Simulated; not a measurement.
## Electronic structure of C$_{2}$H$_{7}$GeN (SMILES [CH3][GeH]1[CH2][NH]1) in real space

Input

```
crystal:
  periodic: [false, false, false]
  atoms:
    - {symbol: C, position_ang: [-1.103179, 1.461435, -0.185597]}
    - {symbol: Ge, position_ang: [-0.123520, -0.159755, -0.589114]}
    - {symbol: C, position_ang: [1.413707, -0.745699, 0.393881]}
    - {symbol: N, position_ang: [0.125958, -1.273448, 0.902598]}
    - {symbol: H, position_ang: [-0.823397, 2.266875, -0.864905]}
    - {symbol: H, position_ang: [-2.176187, 1.284570, -0.267147]}
    - {symbol: H, position_ang: [-0.868264, 1.754531, 0.837537]}
    - {symbol: H, position_ang: [-0.424230, -0.872599, -1.909951]}
    - {symbol: H, position_ang: [1.917040, -0.069327, 1.080108]}
    - {symbol: H, position_ang: [2.095964, -1.438077, -0.095887]}
    - {symbol: H, position_ang: [0.031406, -2.265405, 0.719077]}
basis:
  gaussian: {orbitals: def2-TZVPP}
hamiltonian: {xc: pbe0, dispersion: d4}
output: {orbitals: {seedname: orbitals}}
```

Command:

```sh
dft run in.yaml --threads 4 --pin off --events-out ev --progress --plain --max-ram 10444MiB
```

Geometry: PBE0-D4/def2-TZVP.

All numbers below come from RKS PBE0-D4/def2-TZVPP.

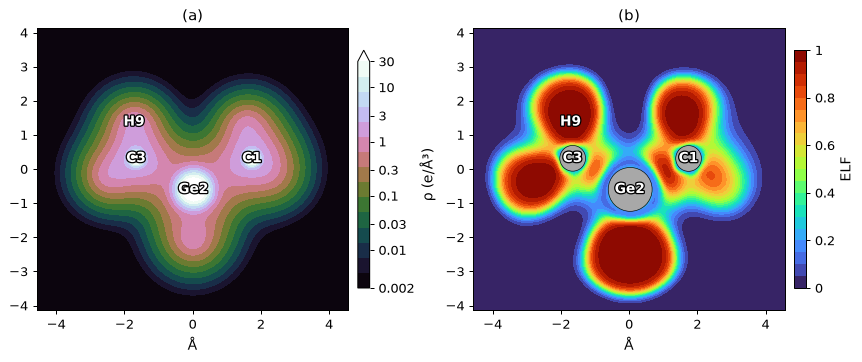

Figure 1. (a) electron density; (b) electron localisation function on the plane of atoms C1, Ge2 and C3. Grey discs cover the atomic cores in the ELF map.

**Describe what can be read from this map.**

The section cuts through C, Ge and H sites. C–Ge (1.92 Å): ρ at the midpoint is about 0.84 e/Å³; the ELF peaks at about 0.80 in the valence shell of C, 0.7 Å from its nucleus, and is about 0.50 at the midpoint. C–H (1.09 Å): ρ at the midpoint is about 2 e/Å³; the ELF climbs to about 1 towards the hydrogen, as it does in any bond to H: an ordinary covalent bond to hydrogen.

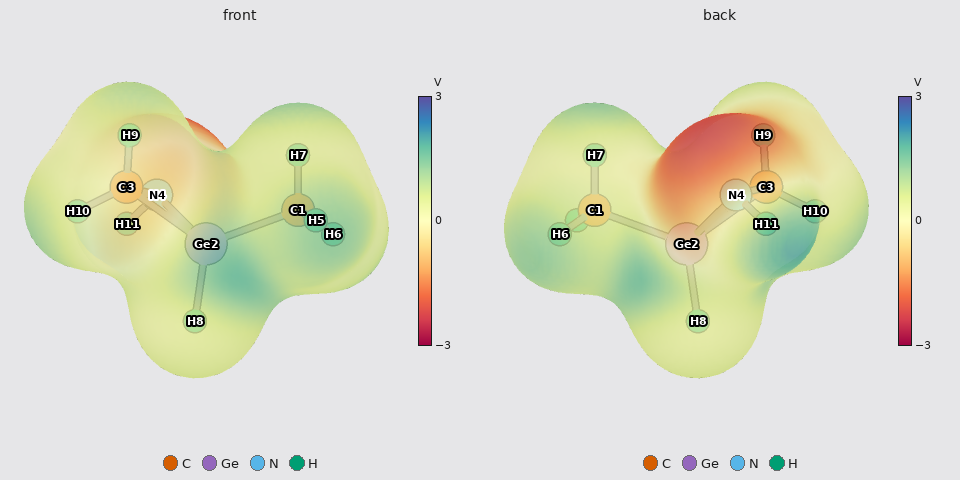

Figure 2. The molecular electrostatic potential painted on the density surface at 0.004 e/bohr³, seen from the front and from behind; red is negative and blue positive.

**Describe the electrostatic potential map.**

The most negative region (about −2.2 V) lies over N4, the most positive (about +1.9 V) over H11. N4 is a likely acceptor of a hydrogen bond.

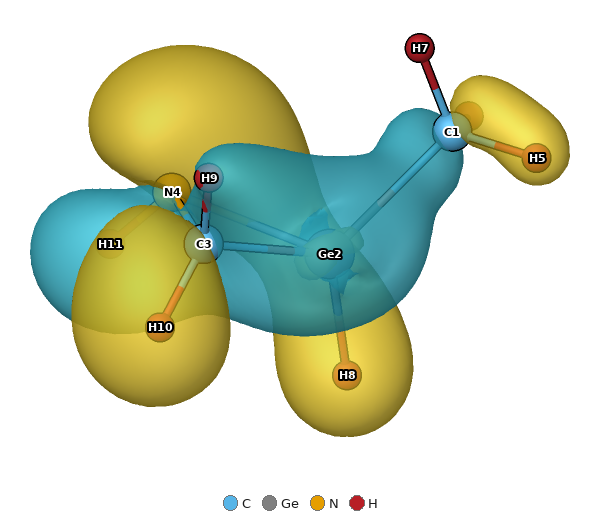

Figure 3. The HOMO−1 at ±0.08 Å⁻³ᐟ² (yellow and cyan are the two phases), seen at an oblique angle.

**Describe this orbital and give its energy.**

It lies mainly on N4 (about 45 %), C3 (about 15 %), Ge2 (about 15 %), H10 (about 5 %) and H11 (about 5 %). Its energy is −7.99 eV.

Run time: the PBE0-D4/def2-TZVPP single point behind this (11 atoms in its input) took 1.4 s of wall time on 4 threads of Intel Xeon 6975P-C. The host was shared, so the time is rough. The program was a development build.
